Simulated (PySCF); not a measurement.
**Te²⁺: atomic calculation**

- system: Te²⁺, configuration 1s2 2s2 2p6 3s2 3p6 3d10 4s2 4p6 4d10 5s1 5p3, multiplicity 5.
- method: unrestricted HF, aug-cc-pVQZ-DK3, spin-free X2C-1e, Gaussian nucleus (PySCF)

Input file:
```python
from pyscf import gto, scf, dft, mp, cc
import basis_set_exchange as bse
mol = gto.M(atom="Te 0 0 0", charge=2, spin=4, symmetry="D2h",
            basis=gto.basis.parse(bse.get_basis("aug-cc-pVQZ-DK3", elements=["Te"], fmt="nwchem")),
            nucmod="G")
mf = scf.UHF(mol).sfx2c1e()
mf.irrep_nelec = {'Ag': (9, 8), 'B1g': (2, 2), 'B2g': (2, 2), 'B3g': (2, 2), 'B1u': (4, 3), 'B2u': (4, 3), 'B3u': (4, 3)}
mf.kernel()
```

The script is an equivalent of what the driver set up; the driver started from orbitals of its own, so the log can be shorter than this script's would be, and it computed the properties (radii, ⟨L²⟩, response) afterwards. It held the occupations shell by shell, which the script's counts by irreducible representation don't always enforce.

Hardware: 1 CPU thread, shared host.

Log (extracts):
```
damping factor = 0
level_shift factor = 0
DIIS = <class 'pyscf.scf.diis.CDIIS'>
diis_start_cycle = 1
diis_space = 10
diis_damp = 0
SCF conv_tol = 1e-09
SCF conv_tol_grad = None
number electrons alpha = 27  beta = 23
cycle= 1 E= -6789.43794031977  delta_E= 2e-11  |g|= 1.53e-06  |ddm|= 2.67e-05
converged SCF energy = -6789.43794031977  <S^2> = 6.0034209  2S+1 = 5.0013682
```

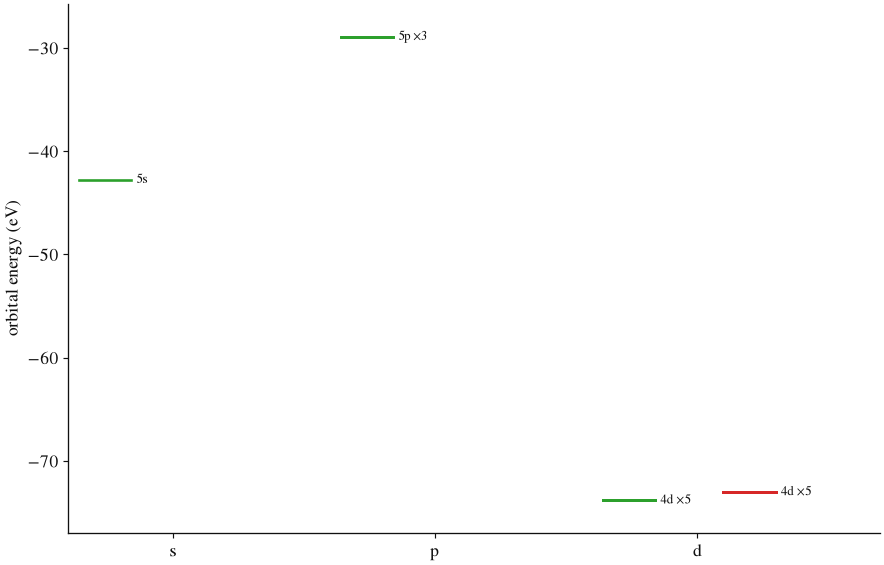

*Orbital energies of the mean field, from the top down to −73.8 eV, by angular momentum, α spin at the left of each column and β at the right; ×n counts the orbitals under one label.*

The highest filled orbital is 5p α at −28.9 eV, the lowest empty one s β at −23.0 eV.

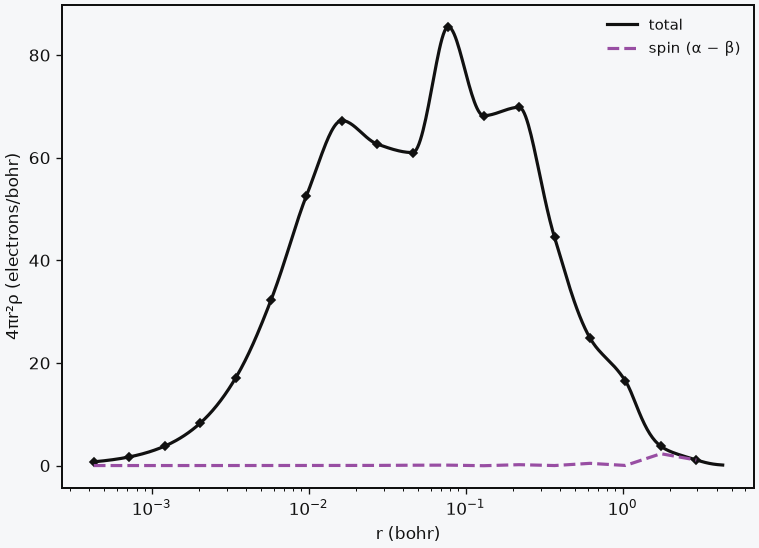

*Spherically averaged radial density 4πr²ρ of the mean field and its spin part; markers are the stored points, which are sparse, and the line is a monotone interpolation between them.*

The largest stored value is 85.5 electrons/bohr at r = 0.077 bohr. Root-mean-square radii of the shells: 3p 0.343, 4s 0.814, 4p 0.876, 4d 1.04, 5s 2.12, 5p 2.45 bohr.

Key numbers:

- outcome: converged
- total energy: −6789.4379 hartree
- ⟨S²⟩: 6.003
- SCF iterations: 1
- CPU time: 2.3 s (integrals apart)

Remarks:

Radii and densities are those of the two-component orbitals, without the picture-change correction, so the innermost s shells come out slightly too small (about 1 % for 1s near Z = 40, more for heavier atoms). This is not the ground configuration of the species.
